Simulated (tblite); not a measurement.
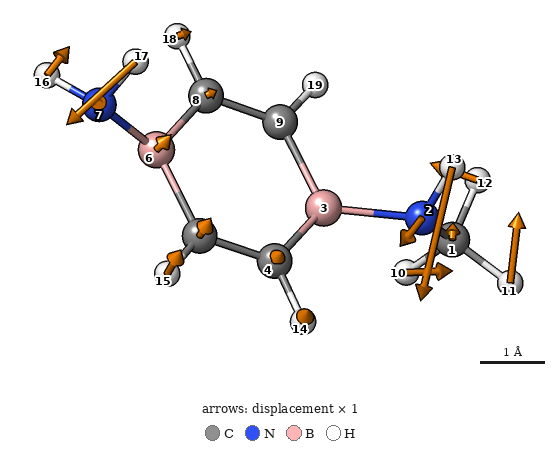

A relaxation of C5H10B2N2. The starting structure is drawn; orange arrows show the displacements, at their true length. The two geometries are superimposed by the best rigid fit.

The picture is a ball-and-stick view, seen at a tilt.

These are results of tblite 0.8.0, GFN2-xTB geometry optimisation, gas phase, not measurements. 

### Atoms of which element are displaced furthest, and by how much?

Hydrogen: up to 2.20 Å, against 0.67 Å for nitrogen.

### Describe the change and its energy.

The largest move after the best rigid fit is that of an H atom, 2.20 Å. By element the largest moves are H 2.20 Å, N 0.67 Å, C 0.47 Å, B 0.39 Å. Among the contacts that change: B–N 1.555 → 1.392 Å, C–H 1.138 → 1.095 Å, H–N 1.048 → 1.006 Å, C–H 1.120 → 1.086 Å. Bond angles that change, for instance: C–N–B 112.5° → 129.9°, B–N–H 109.7° → 123.5°, B–N–H 111.2° → 123.5°. The energy falls by 2.785 eV in 136 geometry steps.

Timing: the GFN2-xTB geometry optimisation behind this (19 atoms in its input) needed 0.99 s of wall time on one thread of Arm Neoverse V1, with a peak memory of 0.18 GiB. The host was shared with other jobs.
